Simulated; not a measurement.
The calculation's input:

```
crystal:
  periodic: [false, false, false]
  atoms:
    - {symbol: Si, position_ang: [-0.377355, -0.498241, -0.623317]}
    - {symbol: Cl, position_ang: [2.243173, -0.141502, -0.330093]}
    - {symbol: H, position_ang: [0.045165, -1.070037, -1.915031]}
    - {symbol: H, position_ang: [-1.847819, -0.238768, -0.781762]}
    - {symbol: Si, position_ang: [0.033682, -1.492893, 1.438264]}
    - {symbol: H, position_ang: [0.777622, 0.900523, -0.553283]}
    - {symbol: C, position_ang: [-0.189322, 1.648327, -0.691723]}
    - {symbol: H, position_ang: [0.472336, -0.427872, 2.373125]}
    - {symbol: H, position_ang: [-1.236572, -2.078383, 1.962018]}
    - {symbol: H, position_ang: [1.046193, -2.561444, 1.291712]}
    - {symbol: H, position_ang: [0.584874, 2.425303, -0.662776]}
    - {symbol: H, position_ang: [-0.860831, 1.817506, 0.147278]}
    - {symbol: H, position_ang: [-0.690846, 1.717481, -1.654511]}
basis:
  gaussian: {orbitals: def2-TZVPP}
hamiltonian: {xc: pbe0, dispersion: d4}
output: {orbitals: {seedname: orbitals}}
```

Run with:

```sh
dft run in.yaml --threads 8 --pin off --events-out ev --progress --plain --max-ram 19148MiB
```

A transition-state structure; geometry: PBE0-D4/def2-TZVP.

Method: RKS PBE0-D4/def2-TZVPP.

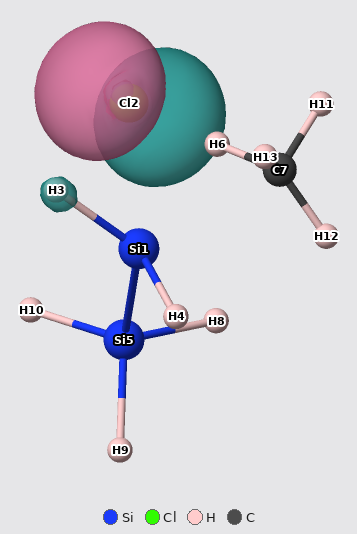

H₅Si₂···Cl···CH₄. The HOMO−1 at ±0.2 Å⁻³ᐟ² (teal and pink are the two phases), seen at an oblique angle.

**Describe this orbital and give its energy.**

Its weight (Hirshfeld) is mainly on Cl2 (about 85 %); largely a lone pair of Cl2. Its energy is −7.62 eV.

The PBE0-D4/def2-TZVPP run behind this (13 atoms in its input) took 2.6 s on 8 threads of Intel Xeon Platinum 8488C. The host was shared, and the program was a development build.
